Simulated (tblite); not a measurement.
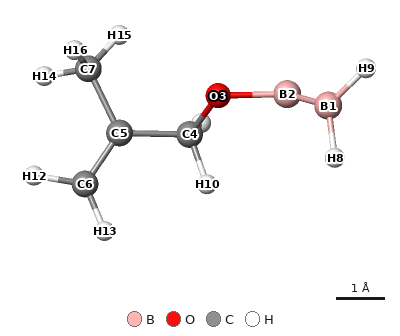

C₄H₉B₂O (multiplicity 2), before the relaxation. Style: ball-and-stick. Shown at a tilt.

These are results of GFN2-xTB geometry optimisation, gas phase in tblite 0.8.0, not measurements.

```xyz
16

B     3.5780   -0.1499    0.5981
B     2.3247    0.2071   -0.4694
O     1.0122    0.3798    0.1515
C     0.0198   -0.3507   -0.5109
C    -1.2803   -0.1122    0.1885
C    -2.0050   -1.0744    0.7461
C    -1.7632    1.3204    0.2033
H     3.7033   -1.2586    0.9993
H     4.5513    0.5178    0.6482
H     0.3002   -1.4412   -0.3634
H    -0.0654   -0.1496   -1.5698
H    -2.9426   -0.7480    1.2183
H    -1.7105   -2.1130    0.7728
H    -2.8427    1.2957   -0.0181
H    -1.2397    1.9331   -0.5569
H    -1.6478    1.7525    1.2185
```

**Where does the relaxation end?**

H9 moves most after the best rigid fit: 2.20 Å. Largest moves by element: H 2.20 Å, O 1.12 Å, C 0.99 Å, B 0.86 Å. Among the contacts that change: B2–O3 1.462 → 1.276 Å, B1–B2 1.685 → 1.543 Å, C4–H10 1.136 → 1.095 Å, O3–C4 1.399 → 1.438 Å. Among the angles between lasting bonds that change: B1–B2–O3 115.1° → 175.8°, B2–O3–C4 112.0° → 135.5°, O3–C4–H11 115.0° → 106.3°. Among other motions, groups turn about O3–C4 by about 145°, C4–C5 by about 45°, C5–C7 by about 45°. Over 212 geometry steps the energy falls by 39.8 kcal/mol. The run took 1.2 s on 1 thread of Arm Neoverse V1, on a shared host.

The structure at the end:

```xyz
16

B     2.9835   -0.4052    1.1666
B     1.9505   -0.1480    0.0497
O     1.1652    0.1060   -0.9235
C    -0.2209   -0.1399   -1.2148
C    -1.0629   -0.0332    0.0226
C    -1.0325   -0.9972    0.9360
C    -1.8049    1.2543    0.2054
H     3.1934    0.3761    2.0239
H     3.6224   -1.3947    1.2216
H    -0.2774   -1.1427   -1.6516
H    -0.5120    0.5990   -1.9676
H    -1.5703   -0.9143    1.8645
H    -0.4727   -1.9049    0.7872
H    -2.3362    1.2642    1.1529
H    -2.5238    1.3962   -0.6018
H    -1.1092    2.0932    0.1849
```

The end point in the same view:

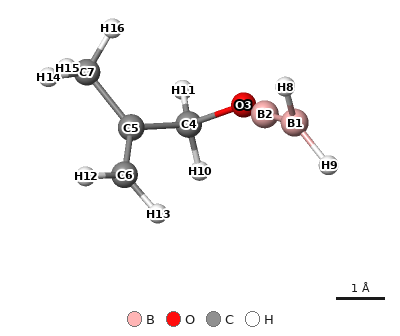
